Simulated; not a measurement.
A series of calculations on C$_{2}$H$_{6}$ClFSi

## 1. Relaxation

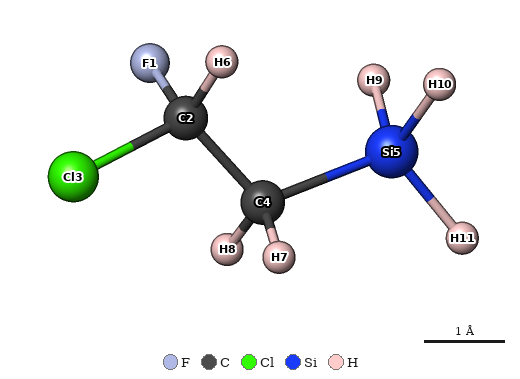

This is the input geometry for a relaxation of C₂H₆ClFSi. Style: ball-and-stick. Shown at a tilt.

The run was meant to prepare an end point of a later path (torsion) calculation, from a guessed geometry; whether the relaxed structure still is that end point isn't judged here.

Method: RKS r2SCANh-D4/6-31G.

Input
```yaml
crystal:
  periodic: [false, false, false]
  atoms:
    - { symbol: F, position_ang: [-0.265, -0.0446, 2.0335] }
    - { symbol: C, position_ang: [0.6415, -0.376, 1.1323] }
    - { symbol: Cl, position_ang: [1.3936, -1.8485, 1.7342] }
    - { symbol: C, position_ang: [0.0756, -0.6312, -0.2193] }
    - { symbol: Si, position_ang: [-0.6584, 0.8851, -1.051] }
    - { symbol: H, position_ang: [1.4046, 0.43, 1.0948] }
    - { symbol: H, position_ang: [0.7579, -1.0973, -0.8902] }
    - { symbol: H, position_ang: [-0.7861, -1.3352, -0.1022] }
    - { symbol: H, position_ang: [-1.7377, 1.5249, -0.1846] }
    - { symbol: H, position_ang: [0.4433, 1.8758, -1.1698] }
    - { symbol: H, position_ang: [-1.2039, 0.5601, -2.357] }
basis:
  gaussian: { orbitals: "6-31G" }
hamiltonian:
  xc: r2scanh
  dispersion: d4
relax:
  f_tol: 0.015
  max_steps: 40
```

Launched with:
```bash
dft run input.yaml --threads 1 --pin off --max-ram 2048MiB --backend cpu --events-out ev --progress --plain --runs-dir out
```

> What does the optimiser find from here?

The largest move after the best rigid fit is that of F1, 0.39 Å. Largest moves by element: F 0.39 Å, H 0.36 Å, Cl 0.25 Å, C 0.13 Å, Si 0.09 Å. Near-neighbour distances that change, for instance: C2–Cl3 1.760 → 1.885 Å, F1–C2 1.321 → 1.415 Å, C4–Si5 1.879 → 1.934 Å, Si5–H11 1.452 → 1.499 Å. Bond angles that change, for instance: C4–C2–H6 110.8° → 115.5°, Cl3–C2–H6 109.0° → 104.6°, Si5–C4–H8 104.7° → 108.9°. After 9 geometry steps the energy has fallen by 0.535 eV. Largest force component: 3.2 eV/Å at the start, 0.0078 eV/Å at the end.

Final geometry:

```xyz
11

F    -0.1199    0.3088    1.9430
C     0.7392   -0.3743    1.0500
Cl    1.2844   -1.9513    1.9280
C     0.0207   -0.6774   -0.2247
Si   -0.7234    0.9293   -1.0033
H     1.6513    0.2098    0.9455
H     0.7112   -1.1397   -0.9359
H    -0.7898   -1.3873   -0.0341
H    -1.9874    1.3220   -0.3096
H     0.2820    2.0370   -0.8855
H    -1.0030    0.6663   -2.4527
```

After the run, drawn alike:

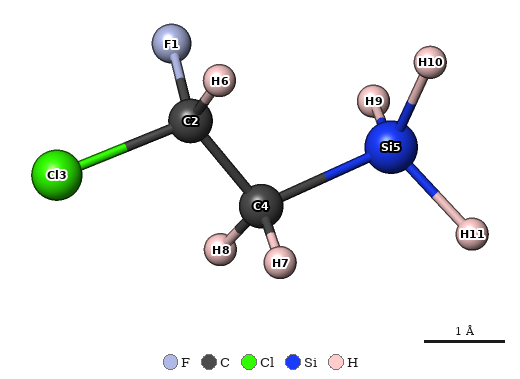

## 2. Relaxation

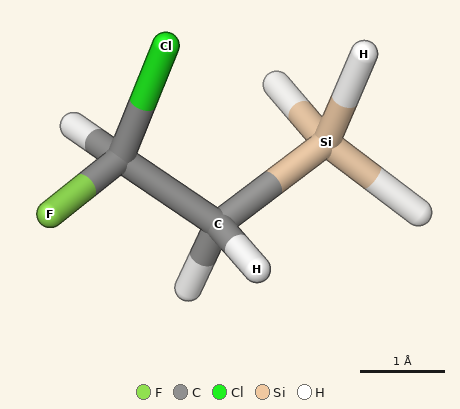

This is the input geometry for a relaxation of C2H6ClFSi. A stick model, seen at a tilt.

The run was meant to prepare an end point of a later path (torsion) calculation, from a guessed geometry; whether the relaxed structure still is that end point isn't judged here.

The calculation used RKS r2SCANh-D4/6-31G.

Input
```yaml
crystal:
  periodic: [false, false, false]
  atoms:
    - { symbol: F, position_ang: [-0.265, -0.0446, 2.0335] }
    - { symbol: C, position_ang: [0.6415, -0.376, 1.1323] }
    - { symbol: Cl, position_ang: [1.3936, -1.8485, 1.7342] }
    - { symbol: C, position_ang: [0.0756, -0.6312, -0.2193] }
    - { symbol: Si, position_ang: [1.31725, -1.28519, -1.4684] }
    - { symbol: H, position_ang: [1.4046, 0.43, 1.0948] }
    - { symbol: H, position_ang: [-0.77811, -1.26686, -0.21508] }
    - { symbol: H, position_ang: [-0.26031, 0.34945, -0.64043] }
    - { symbol: H, position_ang: [2.5093, -0.34501, -1.60971] }
    - { symbol: H, position_ang: [1.83835, -2.56286, -0.91581] }
    - { symbol: H, position_ang: [0.70068, -1.49693, -2.76603] }
basis:
  gaussian: { orbitals: "6-31G" }
hamiltonian:
  xc: r2scanh
  dispersion: d4
relax:
  f_tol: 0.015
  max_steps: 40
```

Launched with:
```bash
dft run input.yaml --threads 1 --pin off --max-ram 2048MiB --backend cpu --events-out ev --progress --plain --runs-dir out
```

**Predict the outcome.**

The energy falls by 13.1 kcal/mol in 9 geometry steps. The largest force component goes from 3.2 to 0.0044 eV/Å. The largest move after the best rigid fit is that of H10, 0.41 Å. Largest moves by element: H 0.41 Å, Cl 0.25 Å, F 0.24 Å, C 0.09 Å, Si 0.06 Å. Near-neighbour distances that change, for instance: Cl3–Si5 3.253 → 3.490 Å, C2–Cl3 1.760 → 1.883 Å, F1–C2 1.321 → 1.411 Å, C4–Si5 1.879 → 1.927 Å. Bond angles that change, for instance: C4–Si5–H10 106.5° → 111.4°, C4–C2–H6 110.8° → 115.6°, C2–C4–H7 113.8° → 109.3°. Among other motions, groups turn about C4–Si5 by about 20°.

Final geometry:

```xyz
11

F    -0.3517    0.1757    1.9715
C     0.6596   -0.2921    1.1050
Cl    1.4647   -1.7664    1.9565
C     0.0708   -0.6894   -0.2126
Si    1.3568   -1.3191   -1.5026
H     1.4422    0.4632    1.0620
H    -0.6945   -1.4551   -0.0505
H    -0.4315    0.1942   -0.6263
H     2.5897   -0.4668   -1.4137
H     1.7150   -2.7495   -1.2605
H     0.7565   -1.1724   -2.8687
```

The end point in the same view:

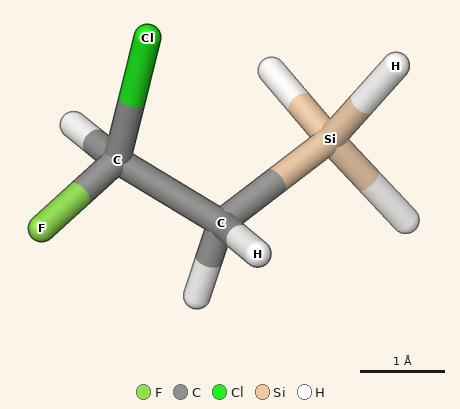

## 3. Path

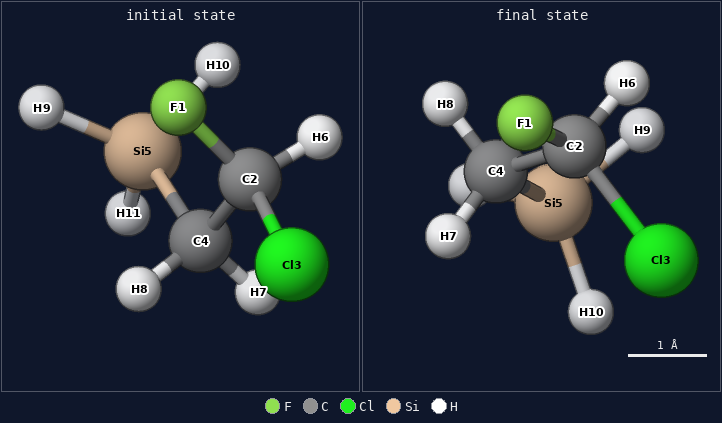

The two relaxed end points of a path for C$_{2}$H$_{6}$ClFSi. Style: ball-and-stick. Shown from a free direction.

Computed with an electronic-structure code, RKS r2SCANh-D4/6-31G.

Set-up: 9 movable images; climbing image; force threshold 0.05 eV/Å; iteration limit 53.

Start:
```xyz
11

F    -0.1186    0.3113    1.9427
C     0.7403   -0.3723    1.0499
Cl    1.2875   -1.9476    1.9296
C     0.0211   -0.6777   -0.2238
Si   -0.7249    0.9273   -1.0040
H     1.6519    0.2124    0.9439
H     0.7114   -1.1404   -0.9349
H    -0.7887   -1.3880   -0.0316
H    -1.9887    1.3200   -0.3098
H     0.2797    2.0360   -0.8885
H    -1.0055    0.6621   -2.4528
```

End:
```xyz
11

F     0.5744   -1.8197    1.8021
C     0.3648   -0.5494    1.2235
Cl    2.0086    0.3654    1.3124
C    -0.0925   -0.6943   -0.1944
Si   -0.4460    0.9740   -1.0921
H    -0.2998    0.0128    1.8770
H     0.6519   -1.2659   -0.7577
H    -1.0178   -1.2841   -0.1812
H    -1.1304    1.9049   -0.1331
H     0.8151    1.6022   -1.5901
H    -1.3629    0.6972   -2.2457
```

**What barrier does the band find between them, and by what path?**

The highest point, image 5, lies 23.0 kJ/mol above the start and 18.4 kJ/mol above the end; the end is at +4.6 kJ/mol relative to the start. The motion is a rotation about the C2–C4 bond by about 125°, with a turn of about 40° about C4–Si5. No bond forms or breaks between the ends. Among the angles between lasting bonds that change up to the highest image: C2–C4–Si5 111.1° → 113.6°, C2–C4–H8 109.8° → 107.3°. The band converged in 9 iterations, with a climbing image at the top. At the top, the vibrational analysis gives one imaginary mode (92i cm⁻¹), as a transition state must have.

Energies of the converged images:

```csv
image,path (Å),E (kJ/mol)
0,0.00,0.0
1,0.56,1.3
2,1.12,4.9
3,1.68,11.9
4,2.24,19.6
5,2.80,23.0
6,3.33,20.0
7,3.87,13.2
8,4.40,7.6
9,4.93,5.3
10,5.47,4.6
```

The geometry at the top of the path:

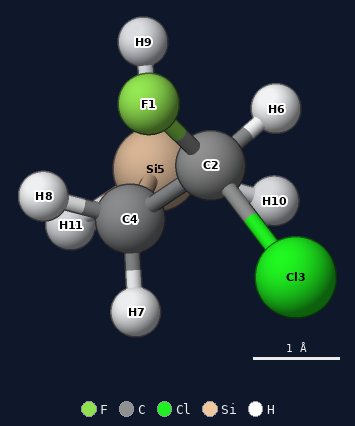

Wall times: r2SCANh-D4/6-31G relaxation (2 runs, 11 atoms), 25 s each; r2SCANh-D4/6-31G vibrational analysis, 1.7 min; r2SCANh-D4/6-31G path search (11 atoms), 3.2 min. They ran on one thread of AMD EPYC 9B45 (Zen 5). This isn't a like-for-like benchmark. The hosts were shared, so the times are rough. The program was a development build.
